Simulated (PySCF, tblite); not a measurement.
# C8H15Al: geometry, infrared bands and NMR shifts

Aim: predict the infrared bands and NMR shifts of C8H15Al (`C=C(C)C(=C)[CH2][Al]([CH3])[CH3]`).

Computed with tblite 0.8.0 and PySCF 2.14.0, with density-fitted response routines of our own, on a single molecule in the gas phase. Atoms are numbered from 0 throughout.

**1. The molecule as given**

24 atoms, charge 0, multiplicity 1; geometry from: force field or distance geometry start.

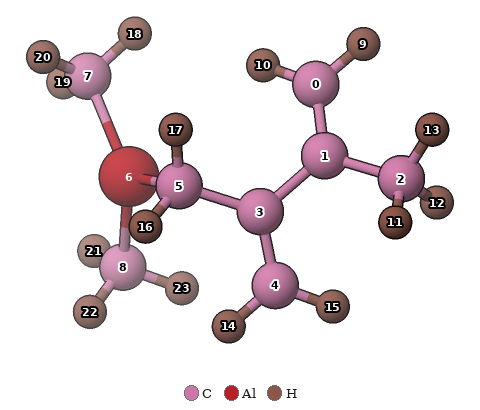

The starting geometry (carbon pink, aluminium red, hydrogen brown), atoms numbered.

**2. Relaxing the molecule with GFN2-xTB**

The job: settings as JSON, then the geometry in Å.

```
{"job": {"kind": "relax", "xc": "GFN2-xTB", "basis": "xTB"}, "charge": 0, "multiplicity": 1}
C     -1.097500     0.363400     2.000200
C     -1.781100     0.088500     0.867100
C     -3.204800    -0.358500     0.985500
C     -1.098900     0.139800    -0.461800
C     -1.459500    -0.713100    -1.422700
C      0.005900     1.121000    -0.723600
Al     1.812600     0.270600    -0.535100
C      3.110000     0.964100     0.817800
C      2.293100    -1.299400    -1.663600
H     -1.594900     0.303800     2.972200
H     -0.064700     0.643300     1.985700
H     -3.782900    -0.051000     0.078500
H     -3.264400    -1.458000     1.094800
H     -3.709100     0.109100     1.857000
H     -0.970700    -0.675900    -2.393300
H     -2.231300    -1.455700    -1.269900
H     -0.071700     1.528200    -1.749800
H     -0.056000     1.979000    -0.025600
H      2.654900     0.891000     1.831600
H      4.039100     0.357800     0.782500
H      3.336000     2.025900     0.591100
H      3.312500    -1.634100    -1.412100
H      2.251100    -0.994900    -2.720900
H      1.560600    -2.125200    -1.478000
```

The run is started by

```sh
$ OMP_NUM_THREADS=1 python probes_run.py task.json out
```

One launch serves the whole session: the jobs run in the order shown.

The log of the run:

```text
step      E/eV     max force
  0    -700.46489    1.562
  1    -700.54763    1.076
  2    -700.59283    0.589
  3    -700.62199    0.340
  4    -700.63490    0.246
  5    -700.64273    0.180
  6    -700.65163    0.238
  7    -700.65791    0.191
  8    -700.66283    0.225
  9    -700.66611    0.162
 10    -700.66865    0.115
 11    -700.67075    0.101
 12    -700.67266    0.133
 13    -700.67433    0.137
 14    -700.67568    0.086
 15    -700.67661    0.060
 16    -700.67735    0.063
 17    -700.67814    0.087
 18    -700.67908    0.084
 19    -700.68022    0.119
 20    -700.68160    0.129
 21    -700.68315    0.096
 22    -700.68451    0.069
 23    -700.68546    0.076
 24    -700.68613    0.064
 25    -700.68676    0.053
 26    -700.68742    0.059
 27    -700.68812    0.062
 28    -700.68889    0.083
 29    -700.68989    0.098
 30    -700.69120    0.100
 31    -700.69267    0.091
 32    -700.69410    0.105
 33    -700.69551    0.113
 34    -700.69710    0.089
 35    -700.69892    0.100
 36    -700.70050    0.085
 37    -700.70158    0.110
 38    -700.70253    0.105
 39    -700.70357    0.094
 40    -700.70453    0.083
 41    -700.70529    0.058
 42    -700.70600    0.058
 43    -700.70694    0.083
 44    -700.70825    0.122
 45    -700.70988    0.113
 46    -700.71109    0.057
 47    -700.71184    0.066
 48    -700.71256    0.062
 49    -700.71349    0.070
 50    -700.71413    0.053
 51    -700.71465    0.057
 52    -700.71530    0.058
 53    -700.71620    0.091
 54    -700.71716    0.091
 55    -700.71798    0.068
 56    -700.71872    0.075
 57    -700.71961    0.071
 58    -700.72069    0.104
 59    -700.72168    0.103
 60    -700.72238    0.060
 61    -700.72298    0.058
 62    -700.72371    0.069
 63    -700.72456    0.094
 64    -700.72546    0.080
 65    -700.72614    0.051
 66    -700.72669    0.050
 67    -700.72727    0.060
 68    -700.72805    0.082
 69    -700.72893    0.072
 70    -700.72969    0.054
 71    -700.73024    0.055
 72    -700.73073    0.052
 73    -700.73138    0.055
 74    -700.73238    0.077
 75    -700.73356    0.079
 76    -700.73451    0.064
 77    -700.73513    0.047
 78    -700.73561    0.050
 79    -700.73613    0.064
 80    -700.73672    0.072
 81    -700.73738    0.058
 82    -700.73812    0.043
 83    -700.73850    0.038
 84    -700.73913    0.043
 85    -700.73969    0.043
 86    -700.74029    0.059
 87    -700.74088    0.072
 88    -700.74145    0.061
 89    -700.74192    0.042
 90    -700.74234    0.049
 91    -700.74291    0.062
 92    -700.74381    0.098
 93    -700.74505    0.106
 94    -700.74640    0.074
 95    -700.74769    0.079
 96    -700.74899    0.102
 97    -700.75086    0.164
 98    -700.75315    0.175
 99    -700.75651    0.114
100    -700.75851    0.109
101    -700.76129    0.145
102    -700.76368    0.219
103    -700.76661    0.207
104    -700.77172    0.181
105    -700.77489    0.140
106    -700.77792    0.098
107    -700.77965    0.067
108    -700.78037    0.071
109    -700.78087    0.098
110    -700.78160    0.104
111    -700.78236    0.041
112    -700.78338    0.046
113    -700.78412    0.065
114    -700.78478    0.067
115    -700.78562    0.063
116    -700.78635    0.064
117    -700.78682    0.052
118    -700.78716    0.045
119    -700.78752    0.035
120    -700.78791    0.051
121    -700.78820    0.048
122    -700.78852    0.044
123    -700.78901    0.041
124    -700.78956    0.050
125    -700.79038    0.064
126    -700.79121    0.061
127    -700.79159    0.104
128    -700.79235    0.065
129    -700.79290    0.050
130    -700.79351    0.038
131    -700.79418    0.056
132    -700.79480    0.070
133    -700.79558    0.087
134    -700.79700    0.084
135    -700.79783    0.123
136    -700.79928    0.115
137    -700.80089    0.060
138    -700.80227    0.057
139    -700.80356    0.064
140    -700.80427    0.065
141    -700.80502    0.071
142    -700.80563    0.052
143    -700.80604    0.037
144    -700.80634    0.030
145    -700.80665    0.032
146    -700.80691    0.032
147    -700.80725    0.041
148    -700.80765    0.052
149    -700.80815    0.048
150    -700.80897    0.047
151    -700.80944    0.047
152    -700.80989    0.037
153    -700.81026    0.038
154    -700.81059    0.041
155    -700.81104    0.050
156    -700.81145    0.051
157    -700.81177    0.038
158    -700.81196    0.063
159    -700.81222    0.033
160    -700.81250    0.034
161    -700.81280    0.059
162    -700.81315    0.080
163    -700.81356    0.073
164    -700.81403    0.067
165    -700.81459    0.044
166    -700.81516    0.043
167    -700.81576    0.051
168    -700.81642    0.075
169    -700.81709    0.059
170    -700.81779    0.103
171    -700.81856    0.091
172    -700.81975    0.080
173    -700.82064    0.086
174    -700.82208    0.075
175    -700.82328    0.068
176    -700.82439    0.065
177    -700.82542    0.097
178    -700.82669    0.100
179    -700.82881    0.099
180    -700.83014    0.082
181    -700.83182    0.076
182    -700.83340    0.101
183    -700.83475    0.109
184    -700.83586    0.079
185    -700.83690    0.056
186    -700.83808    0.055
187    -700.83900    0.065
188    -700.83973    0.050
189    -700.84038    0.051
190    -700.84099    0.043
191    -700.84152    0.041
192    -700.84202    0.048
193    -700.84244    0.042
194    -700.84285    0.039
195    -700.84338    0.044
196    -700.84422    0.078
197    -700.84535    0.105
198    -700.84650    0.113
199    -700.84734    0.074
200    -700.84787    0.064
201    -700.84832    0.053
202    -700.84878    0.041
203    -700.84950    0.035
204    -700.84971    0.036
205    -700.84997    0.031
206    -700.85019    0.036
207    -700.85041    0.034
208    -700.85057    0.035
209    -700.85071    0.027
210    -700.85084    0.034
211    -700.85099    0.033
212    -700.85112    0.027
213    -700.85126    0.028
214    -700.85140    0.030
215    -700.85155    0.034
216    -700.85174    0.028
217    -700.85193    0.024
218    -700.85208    0.022
219    -700.85219    0.017
220    -700.85227    0.022
221    -700.85234    0.026
222    -700.85242    0.020
223    -700.85250    0.021
224    -700.85257    0.018
225    -700.85263    0.017
226    -700.85268    0.017
227    -700.85273    0.015
228    -700.85279    0.015
229    -700.85285    0.012
230    -700.85289    0.013
231    -700.85294    0.018
232    -700.85299    0.018
233    -700.85304    0.014
234    -700.85308    0.019
235    -700.85313    0.022
236    -700.85320    0.025
237    -700.85331    0.028
238    -700.85348    0.035
239    -700.85365    0.032
240    -700.85380    0.037
241    -700.85394    0.038
242    -700.85411    0.037
243    -700.85432    0.036
244    -700.85455    0.041
245    -700.85472    0.047
246    -700.85495    0.039
247    -700.85519    0.032
248    -700.85545    0.037
249    -700.85563    0.036
250    -700.85582    0.028
251    -700.85596    0.050
252    -700.85620    0.039
253    -700.85641    0.023
254    -700.85665    0.032
255    -700.85675    0.033
256    -700.85692    0.027
257    -700.85710    0.048
258    -700.85725    0.025
259    -700.85736    0.034
260    -700.85747    0.024
261    -700.85756    0.016
262    -700.85763    0.017
263    -700.85768    0.013
264    -700.85773    0.011
265    -700.85776    0.018
266    -700.85779    0.013
267    -700.85782    0.014
268    -700.85787    0.011
269    -700.85790    0.011
270    -700.85793    0.014
271    -700.85796    0.017
272    -700.85798    0.010
273    -700.85800    0.011
274    -700.85801    0.009
```

Run time: 4.8 s. Hardware: 1 thread of Arm Neoverse N1, shared host; peak memory 0.18 GiB.

Relaxation path: (not every step is listed)

| step | energy from step 0 (eV) | largest force (eV/Å) |
| --- | --- | --- |
| 0 | 0.0000 | 1.5618 |
| 1 | -0.0827 | 1.0760 |
| 2 | -0.1279 | 0.5893 |
| 3 | -0.1571 | 0.3397 |
| 4 | -0.1700 | 0.2464 |
| 5 | -0.1778 | 0.1797 |
| 6 | -0.1867 | 0.2375 |
| 7 | -0.1930 | 0.1913 |
| 8 | -0.1979 | 0.2248 |
| 34 | -0.2322 | 0.0892 |
| 60 | -0.2575 | 0.0601 |
| 86 | -0.2754 | 0.0589 |
| 112 | -0.3185 | 0.0463 |
| 138 | -0.3374 | 0.0572 |
| 164 | -0.3491 | 0.0666 |
| 190 | -0.3761 | 0.0435 |
| 216 | -0.3868 | 0.0279 |
| 242 | -0.3892 | 0.0369 |
| 268 | -0.3930 | 0.0110 |
| 269 | -0.3930 | 0.0109 |
| 270 | -0.3930 | 0.0142 |
| 271 | -0.3931 | 0.0166 |
| 272 | -0.3931 | 0.0105 |
| 273 | -0.3931 | 0.0112 |
| 274 | -0.3931 | 0.0086 |

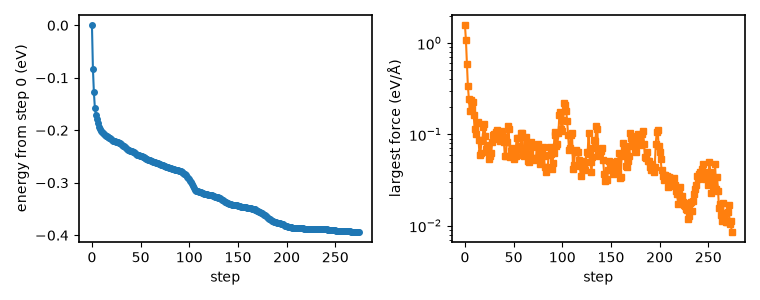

Energy and largest force along the relaxation.

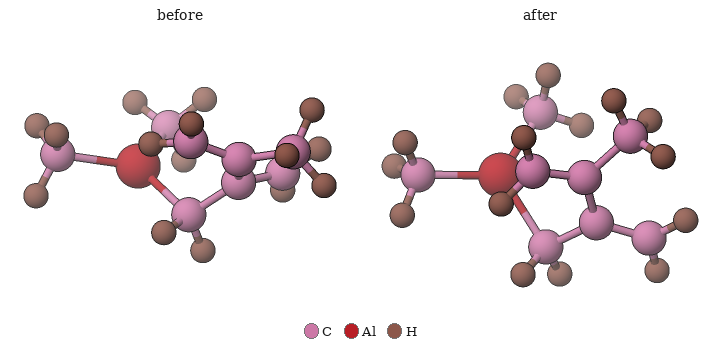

Before and after, at one scale.

Close pairs (by a distance rule), those that changed most:

| bond | before (Å) | after (Å) | change (Å) |
| --- | --- | --- | --- |
| C2–H11 | 1.119 | 1.090 | -0.029 |
| C1–C3 | 1.495 | 1.468 | -0.026 |
| C8–H23 | 1.119 | 1.095 | -0.024 |
| C2–H13 | 1.110 | 1.087 | -0.023 |
| C5–Al6 | 2.006 | 2.029 | +0.023 |
| C7–H18 | 1.114 | 1.095 | -0.019 |
| C2–H12 | 1.107 | 1.088 | -0.019 |
| C7–H19 | 1.110 | 1.094 | -0.016 |

The final coordinates are the input of the step that follows.

**3. Infrared spectrum with GFN2-xTB**

The job: settings as JSON, then the geometry in Å.

```
{"job": {"kind": "ir", "xc": "GFN2-xTB", "basis": "xTB"}, "charge": 0, "multiplicity": 1}
C     -0.531839     0.561975     1.498035
C     -1.259511     0.033438     0.500976
C     -2.138390    -1.154115     0.745627
C     -1.150777     0.553358    -0.867972
C     -2.059064     0.270212    -1.805580
C      0.099859     1.321631    -1.162354
Al     1.434036     0.203858    -0.120252
C      2.809311     1.104422     1.006791
C      1.461666    -1.746379    -0.538274
H     -0.599794     0.171493     2.501056
H     -0.031766     1.514375     1.400709
H     -3.185349    -0.868746     0.648177
H     -1.932226    -1.937173     0.019049
H     -1.983755    -1.547384     1.747281
H     -1.947369     0.633946    -2.813451
H     -2.950419    -0.300241    -1.607854
H      0.169509     1.494321    -2.239534
H      0.031237     2.319516    -0.704778
H      2.797114     0.786832     2.054331
H      3.812790     0.874565     0.635958
H      2.723433     2.196691     1.010561
H      2.470426    -2.093051    -0.785042
H      0.829440    -1.989718    -1.400113
H      1.119703    -2.384062     0.284208
```

The log of the run:

```text
mode    cm-1     km/mol
  1      51.5      0.19
  2      62.9      0.43
  3      70.5      0.27
  4      79.8      0.15
  5      82.3      0.20
  6     120.9      1.48
  7     147.2      3.47
  8     153.8      1.62
  9     175.5     29.12
 10     184.2      0.24
 11     297.4      1.21
 12     309.0      7.29
 13     365.2      1.08
 14     439.1      3.04
 15     459.9      1.59
 16     479.4      2.65
 17     494.6      2.42
 18     505.4     13.03
 19     535.1     10.81
 20     549.7     62.46
 21     579.2     44.35
 22     609.6    196.78
 23     642.3     82.48
 24     684.2    177.92
 25     693.3    200.03
 26     736.6     24.32
 27     772.0      1.31
 28     858.3     87.52
 29     872.9     10.12
 30     940.9      6.48
 31     956.3      3.70
 32    1007.9      3.82
 33    1027.1      3.18
 34    1056.6      6.34
 35    1118.1     60.48
 36    1178.0     11.70
 37    1313.1      3.39
 38    1316.7      6.61
 39    1318.4      2.88
 40    1383.9      1.39
 41    1397.6     15.98
 42    1412.7      3.96
 43    1455.7      3.34
 44    1460.4      0.25
 45    1465.5      0.87
 46    1469.1      1.35
 47    1473.0      1.54
 48    1476.9      3.56
 49    1485.4      4.93
 50    1629.1     47.14
 51    1647.2     11.88
 52    2856.5     47.64
 53    2915.3     37.43
 54    2919.5     50.02
 55    2922.5     32.00
 56    2929.6     51.07
 57    2937.5     25.43
 58    2943.9     58.61
 59    2954.2     50.15
 60    3006.7     17.82
 61    3029.0     14.78
 62    3040.9     22.58
 63    3051.7     24.94
 64    3095.6     38.23
 65    3102.4     21.86
 66    3123.7     42.91
```

Run time: 2.2 s. Hardware: 1 thread of Arm Neoverse N1, shared host; peak memory 0.18 GiB.

The strongest bands and the atoms that carry them (share of the mass-weighted mode):

| cm⁻¹ | km/mol | atoms |
| --- | --- | --- |
| 550 | 62.5 | H18 20 %, C5 12 %, H16 11 % |
| 610 | 196.8 | H19 16 %, C5 13 %, H21 10 %, H16 10 % |
| 642 | 82.5 | H15 21 %, H10 19 %, H14 18 %, H9 11 % |
| 684 | 177.9 | Al6 36 %, C5 20 %, C7 14 % |
| 693 | 200.0 | Al6 38 %, C8 16 % |
| 858 | 87.5 | H9 45 %, H10 23 %, C0 18 % |
| 1118 | 60.5 | H16 33 %, C5 28 %, C3 10 % |
| 2944 | 58.6 | H19 66 %, H18 18 % |

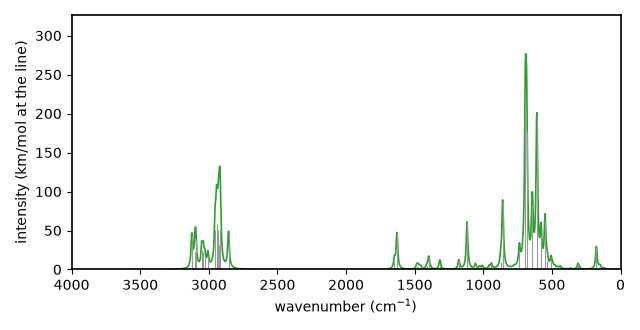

The infrared spectrum from these modes, unscaled. Lines are broadened to a width of 14 cm⁻¹ (Lorentzian).

(Continued in part 2 of 2.)
